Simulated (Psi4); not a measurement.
## Single-point calculation of SiH5 (charge −1)

System: SiH5, charge −1, SMILES [H][Si-]([H])([H])([H])[H].
Method: LCCSD/pcSseg-2, RHF (Psi4 1.11).

The geometry comes from this level: GFN2-xTB.

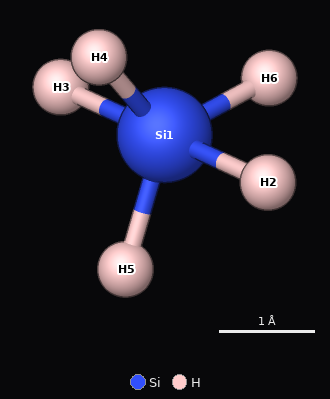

**Figure 1.** The input geometry (ball-and-stick view, seen at a tilt; atoms are numbered from 1 in the order of the input). Bond lengths as drawn: H–Si 1.49 to 1.64 Å.

Input file (run.py):
```python
import psi4

psi4.set_memory(1600000000)
psi4.set_num_threads(1)
psi4.set_output_file('psi4.out', False)

m = psi4.geometry("""
-1 1
Si    -0.000240     0.000230     0.001470
H     -0.019890    -0.007790     1.639910
H      0.021790     0.007860    -1.642440
H      1.490630     0.011850     0.019200
H     -0.757550     1.285100    -0.002620
H     -0.734730    -1.297250    -0.015520
""")

psi4.set_options(dict(reference='rhf', freeze_core=True, r_convergence=1e-09, num_frozen_uocc=4, diis_max_vecs=8))

E = psi4.energy('lccsd/pcSseg-2', molecule=m)
print(f'lccsd/pcSseg-2 energy: {E:.10f} Eh')
```

Run as:
```bash
python run.py
```

The program's output:
```
Psi4 1.11 release

   => Loading Basis Set <=

    Name: PCSSEG-2
    Role: ORBITAL
    Keyword: BASIS

         ---------------------------------------------------------
                                   SCF
                              RHF Reference
                        1 Threads,   1525 MiB Core
         ---------------------------------------------------------

  ==> Geometry <==

    Molecular point group: c1
    Full point group: C1

    Geometry (in Angstrom), charge = -1, multiplicity = 1:

       Center              X                  Y                   Z               Mass
    ------------   -----------------  -----------------  -----------------  -----------------
         SI          -0.000044261692     0.000042124920     0.000269233186    27.976926534650
         H           -0.019694261692    -0.007977875080     1.638709233186     1.007825032230
         H            0.021985738308     0.007672124920    -1.643640766814     1.007825032230
         H            1.490825738308     0.011662124920     0.017999233186     1.007825032230
         H           -0.757354261692     1.284912124920    -0.003820766814     1.007825032230
         H           -0.734534261692    -1.297437875080    -0.016720766814     1.007825032230

  Running in c1 symmetry.

  Rotational constants: A =      2.50746  B =      1.91806  C =      1.91689 [cm^-1]
  Rotational constants: A =  75171.82605  B =  57501.97236  C =  57467.01053 [MHz]
  Nuclear repulsion =   26.139781458618401

  Charge       = -1
  Multiplicity = 1
  Electrons    = 20
  Nalpha       = 10
  Nbeta        = 10

  ==> Algorithm <==

  SCF Algorithm Type is PK.
  DIIS enabled.
  MOM disabled.
  Fractional occupation disabled.
  Guess Type is SAD.
  Energy threshold   = 1.00e-08
  Density threshold  = 1.00e-08
  Integral threshold = 1.00e-12

  ==> Primary Basis <==

  Basis Set: PCSSEG-2
    Blend: PCSSEG-2
    Number of shells: 45
    Number of basis functions: 113
    Number of Cartesian functions: 123
    Spherical Harmonics?: true
    Max angular momentum: 3

  ==> Integral Setup <==

  Using in-core PK algorithm.
   Calculation information:
      Number of atoms:                   6
      Number of AO shells:              45
      Number of primitives:             79
      Number of atomic orbitals:       123
      Number of basis functions:       113

      Integral cutoff                 1.00e-12
      Number of threads:                 1

  Performing in-core PK
  Using 41492922 doubles for integral storage.
  We computed 534421 shell quartets total.
  Whereas there are 536130 unique shell quartets.

  ==> DiskJK: Disk-Based J/K Matrices <==

    J tasked:                  Yes
    K tasked:                  Yes
    wK tasked:                  No
    Memory [MiB]:             1144
    Schwarz Cutoff:          1E-12

  Minimum eigenvalue in the overlap matrix is 5.7551081694E-03.
  Reciprocal condition number of the overlap matrix is 9.3975627240E-04.
    Using symmetric orthogonalization.

  ==> Pre-Iterations <==

  SCF Guess: Superposition of Atomic Densities via on-the-fly atomic UHF (no occupation information).

   -------------------------
    Irrep   Nso     Nmo
   -------------------------
     A        113     113
   -------------------------
    Total     113     113
   -------------------------

  ==> Iterations <==

                        Total Energy        Delta E     RMS |[F,P]|

   @RHF iter SAD:  -291.32863099518158   -2.91329e+02   0.00000e+00
   @RHF iter   1:  -291.72181524372968   -3.93184e-01   2.25889e-03 DIIS/ADIIS
   @RHF iter   2:  -291.76805702446796   -4.62418e-02   7.70051e-04 DIIS/ADIIS
   @RHF iter   3:  -291.77168953696412   -3.63251e-03   1.64177e-04 DIIS/ADIIS
   @RHF iter   4:  -291.77225217072998   -5.62634e-04   2.76144e-05 DIIS
   @RHF iter   5:  -291.77226826383702   -1.60931e-05   4.65922e-06 DIIS
   @RHF iter   6:  -291.77226869184585   -4.28009e-07   6.22175e-07 DIIS
   @RHF iter   7:  -291.77226870181426   -9.96840e-09   1.07995e-07 DIIS
   @RHF iter   8:  -291.77226870236160   -5.47345e-10   3.22749e-08 DIIS
   @RHF iter   9:  -291.77226870241827   -5.66729e-11   6.81276e-09 DIIS
  Energy and wave function converged.

  ==> Post-Iterations <==

    Orbital Energies [Eh]
    ---------------------

    Doubly Occupied:

       1A    -68.555960     2A     -5.895503     3A     -4.004116
       4A     -4.004109     5A     -4.002251     6A     -0.502919
       7A     -0.273629     8A     -0.273547     9A     -0.245191
      10A     -0.092894

    Virtual:

      11A      0.283375    12A      0.303901    13A      0.303989
      14A      0.370802    15A      0.379572    16A      0.379615
      17A      0.412088    18A      0.440970    19A      0.594347
      20A      0.594634    21A      0.641821    22A      0.717574
      23A      0.758914    24A      0.759012    25A      0.771021
      26A      1.006961    27A      1.007322    28A      1.124888
      29A      1.143328    30A      1.187533    31A      1.187573
      32A      1.207182    33A      1.312858    34A      1.313497
      35A      1.416001    36A      1.416280    37A      1.455415
      38A      1.455809    39A      1.537016    40A      1.537507
      41A      1.567424    42A      1.687029    43A      1.774962
      44A      1.970501    45A      1.983805    46A      1.984218
      47A      2.126692    48A      2.127604    49A      2.174214
      50A      2.200823    51A      2.224334    52A      2.224768
      53A      2.393046    54A      2.450137    55A      2.503654
      56A      2.503794    57A      2.748516    58A      2.784317
      59A      3.712725    60A      3.712800    61A      3.916529
      62A      3.916672    63A      4.107921    64A      4.225314
      65A      4.314382    66A      4.317784    67A      4.317845
      68A      4.320508    69A      4.320522    70A      4.366285
      71A      4.366321    72A      4.381864    73A      4.381937
      74A      4.393368    75A      4.462369    76A      4.462844
      77A      4.572005    78A      4.572669    79A      4.782660
      80A      4.782888    81A      4.809195    82A      4.809536
      83A      4.873363    84A      4.874252    85A      4.890423
      86A      4.890471    87A      4.894356    88A      5.088549
      89A      5.089166    90A      5.112070    91A      5.112741
      92A      5.194901    93A      5.215252    94A      5.215459
      95A      5.387787    96A      5.389354    97A      5.435618
      98A      5.436437    99A      5.499738   100A      5.508521
     101A      5.508811   102A      5.708465   103A      5.854901
     104A      5.855770   105A      6.140226   106A      6.352750
     107A     15.337194   108A     15.337426   109A     15.464436
     110A     15.941028   111A     53.074595   112A     53.074798
     113A     53.150077

    Final Occupation by Irrep:
              A
    DOCC [    10 ]
    NA   [    10 ]
    NB   [    10 ]

  @RHF Final Energy:  -291.77226870241827

   => Energetics <=

    Nuclear Repulsion Energy =             26.1397814586184012
    One-Electron Energy =                -460.1238614146383270
    Two-Electron Energy =                 142.2118112536016667
    Total Energy =                       -291.7722687024182733

Computation Completed

Properties will be evaluated at   0.000000,   0.000000,   0.000000 [a0]

Properties computed using the SCF density matrix

 Multipole Moments:

 ------------------------------------------------------------------------------------
     Multipole            Electronic (a.u.)      Nuclear  (a.u.)        Total (a.u.)
 ------------------------------------------------------------------------------------

 L = 1.  Multiply by 2.5417464519 to convert [e a0] to [Debye]
 Dipole X            :         -0.0026223            0.0011509           -0.0014714
 Dipole Y            :          0.0016221           -0.0010953            0.0005268
 Dipole Z            :          0.0214642           -0.0070006            0.0144636
 Magnitude           :                                                    0.0145477

 ------------------------------------------------------------------------------------

	total time  =          5 seconds =       0.08 minutes
 MINTS: Wrapper to libmints.

   Calculation information:
      Number of threads:                 1
      Number of atoms:                   6
      Number of AO shells:              45
      Number of SO shells:              45
      Number of primitives:             79
      Number of atomic orbitals:       123
      Number of basis functions:       113

      Number of irreps:                  1
      Integral cutoff                 1.00e-12
      Number of functions per irrep: [ 113 ]

 OEINTS: Overlap, kinetic, potential, dipole, and quadrupole integrals
         stored in file 35.

      Computing two-electron integrals...done
      Computed 19715923 non-zero two-electron integrals.
        Stored in file 33.

        ==> Transform all two-electron integrals <==

	Presorting SO-basis two-electron integrals.
	Sorting File: SO Ints (nn|nn) nbuckets = 1
	Constructing frozen core operators
	Starting first half-transformation.
	Sorting half-transformed integrals.
	First half integral transformation complete.
	Starting second half-transformation.
	Two-electron integral transformation complete.

	total time  =          7 seconds =       0.12 minutes

        **********************************************************
        *                                                        *
        *                   CCSD Integral Sort                   *
        *                                                        *
        **********************************************************

        CC integral sort will use                   1121.64 mb

        Number of (ab|cd) temporary files:                2
        Number of (ab|ci) temporary files:                3
        Starting temporary file number:                 270

        Initial sort........done.

        Sort (IJ|KL)........done.
        Sort (IJ|KA) 1/2....done.
        Sort (IJ|KA) 2/2....done.
        Sort (IA|JB)........done.
        Sort (IJ|AB)........done.
        Sort (IA|BC) 1/3....done.
        Sort (IA|BC) 2/3....done.
        Sort (IA|BC) 3/3....done.
        Sort (AB|CD) 1/2....done.
        Sort (AB|CD) 2/2....done.

	total time  =          6 seconds =       0.10 minutes

        *******************************************************
        *                                                     *
        *                       CEPA(0)                       *
        *        Coupled Electron Pair Approximation          *
        *                  (Linearized CCSD)                  *
        *                                                     *
        *                                                     *
        *******************************************************

  ==> Input parameters <==

        Freeze core orbitals?                 yes
        Use frozen natural orbitals?           no
        r_convergence:                  1.000e-09
        e_convergence:                  1.000e-06
        Number of DIIS vectors:                 8
        Number of frozen core orbitals:         5
        Number of active occupied orbitals:     5
        Number of active virtual orbitals:     99
        Number of frozen virtual orbitals:      4

  ==> Memory <==

        available memory =                           1525.88 mb
        minimum memory requirements for QCISD =         5.77 mb
        (T) algorithm:                                  3.84 mb (low-memory)
        memory requirements for QCISD(T) =              3.84 mb

  ==> Define tiling <==

        v(ab,cd) diagrams will be evaluated in   1 blocks.
        v(ab,ci) diagrams will be evaluated in   1 blocks over ov2.
        v(ab,ci) diagrams will be evaluated in   1 blocks over ov.

  Allocate cpu memory (   192.71 mb).....done.
  Initialize cpu memory..................done.

  Begin CEPA(0) iterations

   Iter  DIIS          Energy       d(Energy)          |d(T)|     time
      0   0 1   -0.1788981969   -0.1788981969    0.2502553924        0
      1   1 1   -0.2077611132   -0.0288629163    0.0603706867        1
      2   2 1   -0.2189357087   -0.0111745955    0.0222052053        0
      3   3 1   -0.2206165733   -0.0016808647    0.0052031455        0
      4   4 1   -0.2207025637   -0.0000859904    0.0021319632        0
      5   5 1   -0.2207182024   -0.0000156387    0.0008211467        1
      6   6 1   -0.2207205238   -0.0000023213    0.0003581129        0
      7   7 1   -0.2207209137   -0.0000003899    0.0001993274        0
      8   8 1   -0.2207210557   -0.0000001420    0.0000897699        1
      9   8 2   -0.2207210881   -0.0000000324    0.0000251048        0
     10   8 3   -0.2207210903   -0.0000000022    0.0000080891        0
     11   8 4   -0.2207210905   -0.0000000002    0.0000028137        1
     12   8 5   -0.2207210905   -0.0000000000    0.0000008171        0
     13   8 6   -0.2207210905   -0.0000000000    0.0000002268        0
     14   8 7   -0.2207210905   -0.0000000000    0.0000000740        0
     15   8 8   -0.2207210905   -0.0000000000    0.0000000258        1
     16   8 1   -0.2207210905    0.0000000000    0.0000000086        0
     17   8 2   -0.2207210905   -0.0000000000    0.0000000031        0
     18   8 3   -0.2207210905    0.0000000000    0.0000000013        1
     19   8 4   -0.2207210905   -0.0000000000    0.0000000007        0

  CEPA(0) iterations converged!

  CEPA(0) variational energy:      -0.220721090543
  CEPA(0) transition energy:       -0.220721090538

        OS SCS-MP2 correlation energy:          -0.191348848757
        SS SCS-MP2 correlation energy:          -0.006480274317
        SCS-MP2 correlation energy:             -0.197829123074
      * SCS-MP2 total energy:                 -291.970097825492

        OS MP2 correlation energy:              -0.159457373964
        SS MP2 correlation energy:              -0.019440822951
        MP2 correlation energy:                 -0.178898196915
      * MP2 total energy:                     -291.951166899333

        OS CEPA(0) correlation energy:          -0.198820020452
        SS CEPA(0) correlation energy:          -0.021901070086
        CEPA(0) correlation energy:             -0.220721090543
      * CEPA(0) total energy:                 -291.992989792961

  Total time for CEPA(0) iterations:       2.54 s (user)
                                        2.72 s (system)
                                           6 s (total)

  Time per iteration:                   0.13 s (user)
                                        0.14 s (system)
                                        0.32 s (total)

	total time  =          6 seconds =       0.10 minutes
```

Standard output:
```
lccsd/pcSseg-2 energy: -291.9929897930 Eh
```

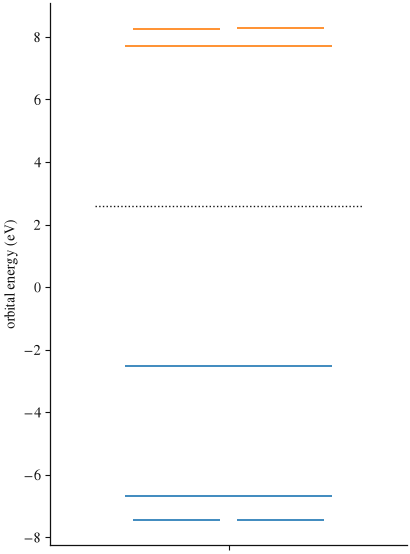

**Figure 2.** Orbital energies near the frontier (SCF reference); the dotted line parts filled from empty levels, and levels within 0.02 eV of each other stand side by side. Highest filled −2.53 eV, lowest empty 7.71 eV, 10.24 eV apart.

Summary:

| quantity | value |
| --- | --- |
| outcome | converged |
| total energy | −291.992990 hartree |
| SCF energy | −291.772269 hartree |
| MP2 energy | −291.951167 hartree |
| correlation energy | −0.220721 hartree |
| basis functions | 113 |
| HOMO of the SCF reference | −2.53 eV |
| LUMO of the SCF reference | 7.71 eV |
| hardware | 1 thread of Intel Xeon @ 2.50GHz (Skylake/Cascade Lake), 64 GiB of memory available, shared host |
| wall time | 28 s |
| peak memory | 1.3 GiB |

Remarks:

Settings chosen away from the usual ones: r_convergence set to 1e-09; num_frozen_uocc set to 4; diis_max_vecs set to 8.
